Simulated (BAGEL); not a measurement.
# CH2NO (SMILES N[C]=O): ROHF/def2-TZVP (density fitting with qzvpp-jkfit)

Aim: the vertical doublet–quartet gap of CH2NO at ROHF/def2-TZVP (density fitting with qzvpp-jkfit), from 2 runs. 

Program for the calculation: BAGEL 1.2.2.

5 further runs of the same task are left out: 2 that didn't finish, 3 set aside as unsound or not needed.

### 1 Starting point

The species is CH2NO (5 atoms), meant as a doublet with charge 0. SMILES: `N[C]=O`. Geometry: relaxed at GFN2-xTB.

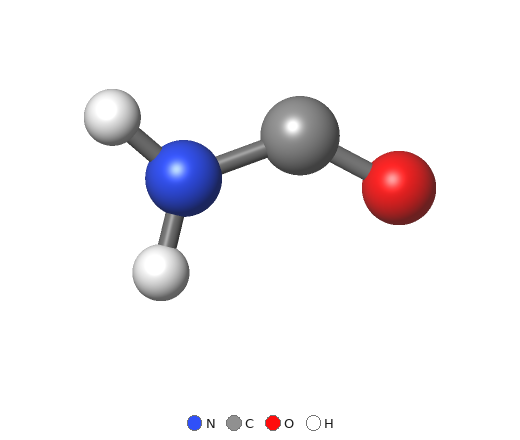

Viewed from a chosen angle; nitrogen blue, carbon grey, oxygen red, hydrogen white.

### 2 A single-point energy at ROHF/def2-TZVP (density fitting with qzvpp-jkfit)

File input.json:

```json
{ "bagel" : [

{
  "title" : "molecule",
  "basis" : "def2-tzvp.json",
  "df_basis" : "qzvpp-jkfit",
  "angstrom" : "true",
  "geometry" : [
    { "atom" : "N", "xyz" : [      -0.334810,       0.291140,      -0.249700 ] },
    { "atom" : "C", "xyz" : [       0.796340,      -0.319490,       0.051660 ] },
    { "atom" : "O", "xyz" : [       1.111980,      -1.050220,       0.950730 ] },
    { "atom" : "H", "xyz" : [      -0.392270,       0.873950,      -1.066950 ] },
    { "atom" : "H", "xyz" : [      -1.181230,       0.204620,       0.314260 ] }
  ]
},

{ "title" : "rohf", "nopen" : 1 },

{ "title" : "print", "file" : "orbitals.molden", "orbitals" : "true" }

]}
```

The basis set def2-TZVP is read from a file made from the Basis Set Exchange's data (not shown).

Run with:

```
$ BAGEL_NUM_THREADS=1 BAGEL input.json > input.out
```

Standard output:

```text
* using 1 threads per process

  ===============================================================
  ===============================================================

  *** Geometry ***

  { "atom" : "N", "xyz" : [     -0.632699,      0.550175,     -0.471865 ] },
  { "atom" : "C", "xyz" : [      1.504865,     -0.603749,      0.097623 ] },
  { "atom" : "O", "xyz" : [      2.101338,     -1.984628,      1.796619 ] },
  { "atom" : "H", "xyz" : [     -0.741283,      1.651526,     -2.016243 ] },
  { "atom" : "H", "xyz" : [     -2.232201,      0.386676,      0.593865 ] },

  Number of auxiliary basis functions:      265

  Since a DF basis is specified, we compute 2- and 3-index integrals:
    o Being stored without compression. Storage requirement is 0.023 GB

  Number of basis functions:      105
  Number of electrons      :       23

    * METHOD: MOLECULE                             0.06

  *** Open-shell HF ***

  === Nuclear Repulsion ===
    64.4575278881

      * DIIS with orbital gradients will be used.

  === ROHF iteration (def2-tzvp.json) ===
      0       -168.15071967          0.04751863           0.03
      1       -168.26517060          0.03627525           0.03
      2       -168.30468911          0.02911028           0.03
      3       -168.37482907          0.00211394           0.03
      4       -168.37509044          0.00092272           0.03
      5       -168.37531202          0.00029725           0.03
      6       -168.37537969          0.00017522           0.03
      7       -168.37540892          0.00011144           0.03
      8       -168.37541594          0.00004034           0.03
      9       -168.37544080          0.00001659           0.03
     10       -168.37544750          0.00000627           0.03
     11       -168.37545170          0.00000345           0.03
     12       -168.37545150          0.00000124           0.03
     13       -168.37545182          0.00000060           0.03
     14       -168.37545191          0.00000032           0.03
     15       -168.37545195          0.00000018           0.03
     16       -168.37545196          0.00000012           0.03
     17       -168.37545197          0.00000005           0.03
     18       -168.37545199          0.00000003           0.03
     19       -168.37545200          0.00000001           0.03
     20       -168.37545200          0.00000001           0.03
    * SCF iteration converged.

    * S^2 (ROHF) is 0.7500

    * Permanent dipole moment:
           (    1.131278,    -0.976784,     0.834120) a.u.

    * METHOD: ROHF                                 0.65

    * METHOD: PRINT                                0.01

  ===============================================================
```

It took 0.88 s on 1 thread of AMD EPYC 9R45 (Zen 5), shared host.

### 3 The quartet

File input.json:

```json
{ "bagel": [

{
  "title": "molecule",
  "basis": "def2-tzvp.json",
  "df_basis": "qzvpp-jkfit",
  "angstrom": "true",
  "geometry": [
    { "atom": "N", "xyz": [   -0.334810,    0.291140,   -0.249700 ] },
    { "atom": "C", "xyz": [    0.796340,   -0.319490,    0.051660 ] },
    { "atom": "O", "xyz": [    1.111980,   -1.050220,    0.950730 ] },
    { "atom": "H", "xyz": [   -0.392270,    0.873950,   -1.066950 ] },
    { "atom": "H", "xyz": [   -1.181230,    0.204620,    0.314260 ] }
  ]
},
{
  "title": "rohf",
  "nopen": 3
},
{
  "title": "print",
  "file": "orbitals.molden",
  "orbitals": "true"
}

]}
```

The basis set def2-TZVP is read from a file made from the Basis Set Exchange's data (not shown).

Run with:

```
$ BAGEL_NUM_THREADS=1 BAGEL input.json > input.out
```

Standard output:

```text
* using 1 threads per process

  ===============================================================
  ===============================================================

  *** Geometry ***

  { "atom" : "N", "xyz" : [     -0.632699,      0.550175,     -0.471865 ] },
  { "atom" : "C", "xyz" : [      1.504865,     -0.603749,      0.097623 ] },
  { "atom" : "O", "xyz" : [      2.101338,     -1.984628,      1.796619 ] },
  { "atom" : "H", "xyz" : [     -0.741283,      1.651526,     -2.016243 ] },
  { "atom" : "H", "xyz" : [     -2.232201,      0.386676,      0.593865 ] },

  Number of auxiliary basis functions:      265

  Since a DF basis is specified, we compute 2- and 3-index integrals:
    o Being stored without compression. Storage requirement is 0.023 GB

  Number of basis functions:      105
  Number of electrons      :       23

    * METHOD: MOLECULE                             0.06

  *** Open-shell HF ***

  === Nuclear Repulsion ===
    64.4575278881

      * DIIS with orbital gradients will be used.

  === ROHF iteration (def2-tzvp.json) ===
      0       -167.93121594          0.04322853           0.02
      1       -168.02091028          0.03719070           0.03
      2       -168.04716893          0.03238878           0.02
      3       -168.14719943          0.00320372           0.02
      4       -168.14874707          0.00182321           0.02
      5       -168.15121395          0.00176806           0.02
      6       -168.15297257          0.00176250           0.02
      7       -168.15319656          0.00175812           0.02
      8       -168.15275305          0.00164472           0.03
      9       -168.15402491          0.00175142           0.03
     10       -168.15520554          0.00173938           0.02
     11       -168.15582860          0.00175251           0.02
     12       -168.15334944          0.00170144           0.02
     13       -168.14944446          0.00169418           0.02
     14       -168.14647968          0.00175232           0.02
     15       -168.14454189          0.00193719           0.02
     16       -168.15481680          0.00206449           0.02
     17       -168.15597445          0.00190837           0.02
     18       -168.14971063          0.00180710           0.02
     19       -168.15711804          0.00195603           0.02
     20       -168.15713481          0.00174863           0.02
     21       -168.15327393          0.00171699           0.03
     22       -168.15323060          0.00169583           0.02
     23       -168.15471112          0.00173523           0.02
     24       -168.15709327          0.00178897           0.02
     25       -168.14262619          0.00284669           0.02
     26       -168.14514295          0.00263807           0.02
[... 43 lines of this table left out ...]
     70       -168.17398953          0.00000028           0.02
     71       -168.17398957          0.00000018           0.02
     72       -168.17398961          0.00000011           0.03
     73       -168.17398959          0.00000009           0.02
     74       -168.17398958          0.00000007           0.02
     75       -168.17398959          0.00000005           0.03
     76       -168.17398959          0.00000004           0.02
     77       -168.17398958          0.00000003           0.02
     78       -168.17398958          0.00000002           0.03
     79       -168.17398958          0.00000002           0.03
     80       -168.17398958          0.00000002           0.02
     81       -168.17398958          0.00000001           0.02
     82       -168.17398958          0.00000001           0.02
    * SCF iteration converged.

    * S^2 (ROHF) is 3.7500

    * Permanent dipole moment:
           (    0.847303,    -0.476862,     0.254196) a.u.

    * METHOD: ROHF                                 2.12

    * METHOD: PRINT                                0.01

  ===============================================================
```

Run time: 2.4 s. Hardware: 1 thread of AMD EPYC 9R45 (Zen 5), shared host.

### 4 Results

At ROHF/def2-TZVP (density fitting with qzvpp-jkfit):

| quantity | value |
| --- | --- |
| doublet: total energy | -168.37545 Eh |
| doublet: dipole moment | 4.35 D |
| doublet: ⟨S²⟩ | 0.750 |
| quartet: total energy | -168.17399 Eh |
| quartet: dipole moment | 2.55 D |
| quartet: ⟨S²⟩ | 3.750 |
| vertical energy of the quartet above the doublet | 5.482 eV |

In words: At this shape the quartet lies 5.48 eV (126 kcal/mol) above the doublet.
